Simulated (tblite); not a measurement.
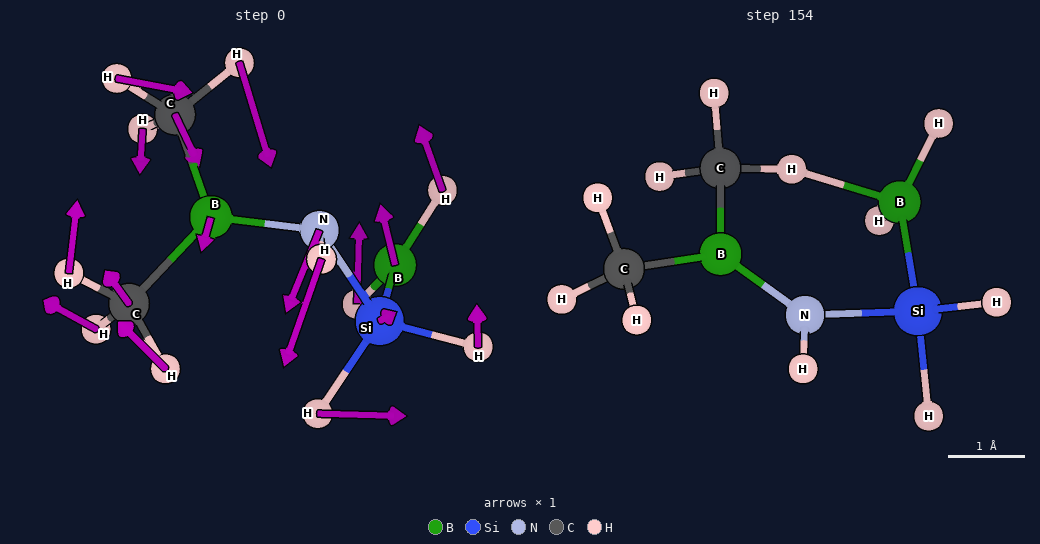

The structure of C$_{2}$H$_{11}$B$_{2}$NSi before (left) and after (right) a relaxation, at one scale. The purple arrows give the displacements, at their true length.

The picture is a ball-and-stick view, seen at a tilt.

Method: GFN2-xTB geometry optimisation, gas phase in tblite 0.8.0. 

### What changed between the two?

After 154 geometry steps the energy has fallen by 120.9 kJ/mol. The atom that moves furthest after the best rigid fit is an H atom (1.76 Å). Largest moves by element: H 1.76 Å, N 1.26 Å, C 0.93 Å, B 0.91 Å, Si 0.34 Å. Near-neighbour distances that change, for instance: B–H 3.780 → 1.560 Å, B–N 1.510 → 1.388 Å, H–N 1.045 → 1.010 Å, N–Si 1.804 → 1.772 Å. Bond angles that change, for instance: Si–N–B 109.8° → 128.3°, B–Si–H 109.1° → 119.5°, B–Si–H 109.5° → 119.6°.

Cost: the GFN2-xTB geometry optimisation behind this (17 atoms in its input) needed 1.6 s on one thread of Arm Neoverse N1, with a peak memory of 0.18 GiB. The host was shared, so the time is rough.
